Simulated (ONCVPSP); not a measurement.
```json
{"Element": "protactinium (Pa)", "Generator": "ONCVPSP 4.0.1", "Type": "optimised norm-conserving Vanderbilt (ONCV)", "Functional": "PBE", "Relativity": "scalar-relativistic", "Frozen core": "[Xe] 4f14 5d10", "Valence charge": "13", "Reference configuration": "5f2 6s2 6p6 6d2 7s1", "Partial waves": "6s+7s: rc 2.25 bohr, ncon 4, nbas 8, qcut 4.8 1/bohr, 2 projectors; 6p: rc 2.00 bohr, ncon 4, nbas 7, qcut 4.2 1/bohr, 2 projectors, debl 3.8 Ha; 6d: rc 3.05 bohr, ncon 3, nbas 6, qcut 3.5 1/bohr, 2 projectors, debl 0.3 Ha; 5f: rc 1.70 bohr, ncon 5, nbas 10, qcut 9.5 1/bohr, 2 projectors, debl 2.4 Ha", "Local potential": "polynomial inside 1.15 bohr (lpopt 5, dvloc0 0 Ha)", "Core correction": "Teter function fitted to the true core (icmod 2), fcfact 0.5"}
```

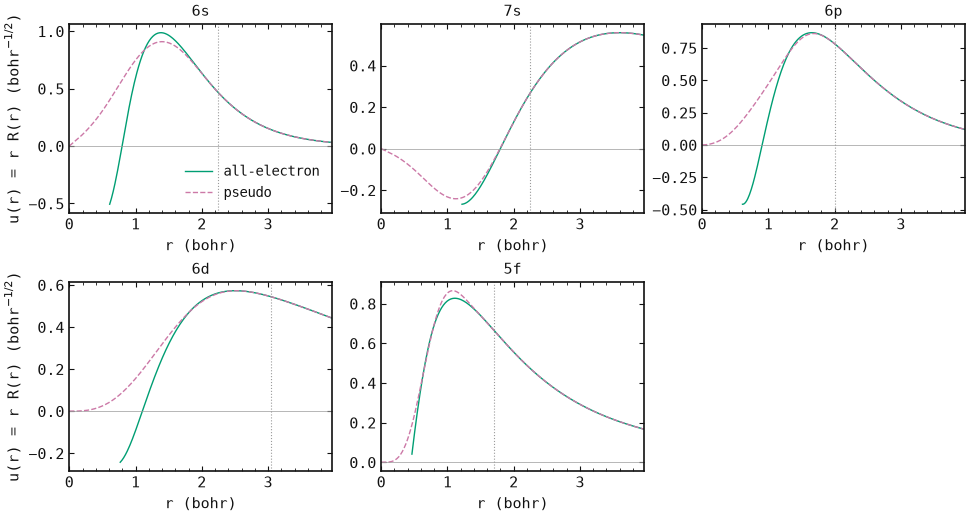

Pseudo-waves (dashed) against the all-electron radial functions (solid). Dotted lines mark the matching radii. The all-electron curves start outside the innermost oscillations, which aren't drawn.

Pseudo-waves: 6s has no node; 7s has a node at about 1.8 bohr; 6p has no node; 6d has no node; 5f has no node. A node in 7s is expected, since a lower shell of the same l is also in the valence and the two must stay orthogonal.

* Cutoffs needed: 38 Ha and 42 Ha (the cutoffs at which the residual kinetic energy of the hardest occupied pseudo-wave falls to 1 and 0.1 mHa per electron)
* Ghost test: GHOST(-) flagged for s at -235.2 eV; GHOST(+) flagged for p at -5.0 eV, d at 23.4 eV
* Configuration tests: 1 of 4 tests not solved
* rms error of d²Exc/dni dnj: 5.54 mHa without and 0.90 mHa with the model core

The ONCVPSP run behind this took 7.9 s (wall time) on one thread (processor not recorded).
